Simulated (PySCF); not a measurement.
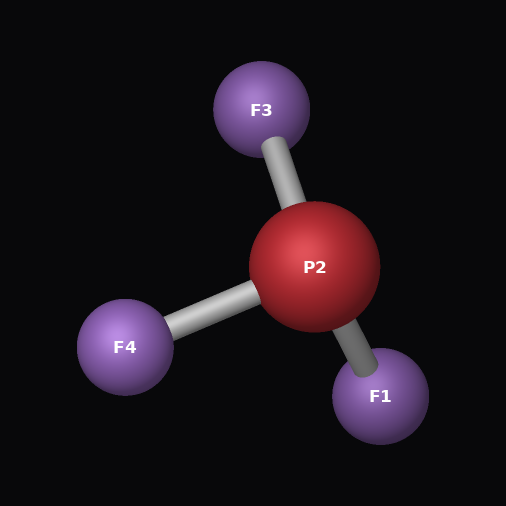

Computed geometry: PBE0-D3(BJ)/def2-TZVP optimisation. No frequency run is at hand to confirm it as a minimum. Properties computed with B97-2/pcJ-2 indirect spin-spin coupling, non-relativistic, gas phase (PySCF 2.14.0). Isotopes: 19F, 31P.

Give the spin–spin coupling constants of these pairs, with the number of bonds between them: F1/P2, P2/F4, P2/F3, F1/F3, F1/F4, F3/F4.

```json
{"pair": "F1, P2", "bonds apart": "1", "J (Hz)": "−1555.4"}
{"pair": "P2, F4", "bonds apart": "1", "J (Hz)": "−1555.4"}
{"pair": "P2, F3", "bonds apart": "1", "J (Hz)": "−1556.6"}
{"pair": "F1, F3", "bonds apart": "2", "J (Hz)": "−55.0"}
{"pair": "F1, F4", "bonds apart": "2", "J (Hz)": "−54.8"}
{"pair": "F3, F4", "bonds apart": "2", "J (Hz)": "−55.5"}
```

Density functionals are unreliable for couplings to fluorine, so those rows may be far off.

Time and hardware: the B97-2/pcJ-2 indirect spin-spin coupling run behind this (4 atoms in its input) took 18 s of wall time on one thread of Intel Xeon Platinum 8259CL, with a peak memory of 0.74 GiB. The host was shared with other jobs.
